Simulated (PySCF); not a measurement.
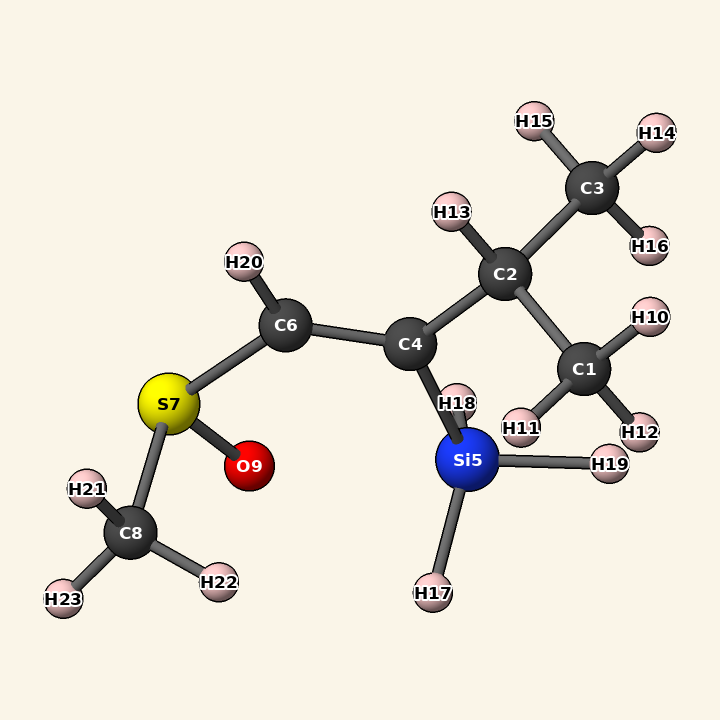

The questions are on isotropic NMR shieldings of the H atoms. Computed geometry: GFN2-xTB optimisation. No frequency run is at hand to confirm it as a minimum. Level of theory: GIAO PBE0/pcSseg-1 NMR shielding, non-relativistic, gas phase (PySCF 2.14.0).

Q: Which H atom is the most shielded (lowest chemical shift)?

A: H11 (30.82 ppm).

Q: Which H atom is the least shielded (highest chemical shift)?

A: H20 (25.26 ppm).

Q: How wide is the range of H shifts?

A: 5.56 ppm.

Give the isotropic NMR shieldings of the H atoms atom by atom.

| atom | σ (ppm) |
| --- | --- |
| H10 | 30.62 |
| H11 | 30.82 |
| H12 | 29.93 |
| H13 | 28.84 |
| H14 | 30.62 |
| H15 | 30.78 |
| H16 | 29.98 |
| H17 | 26.77 |
| H18 | 26.88 |
| H19 | 27.52 |
| H20 | 25.26 |
| H21 | 29.97 |
| H22 | 28.92 |
| H23 | 29.07 |

The geometry is semi-empirical. Around Si such bond lengths and angles can be off by a tenth of an ångström or more and by several degrees, and values that hang on the shape move with them.

The PBE0/pcSseg-1 NMR shielding run behind this (23 atoms in its input) took 2.2 min on one thread of Arm Neoverse N1, with a peak memory of 1.1 GiB. The host was shared, so the time is rough.
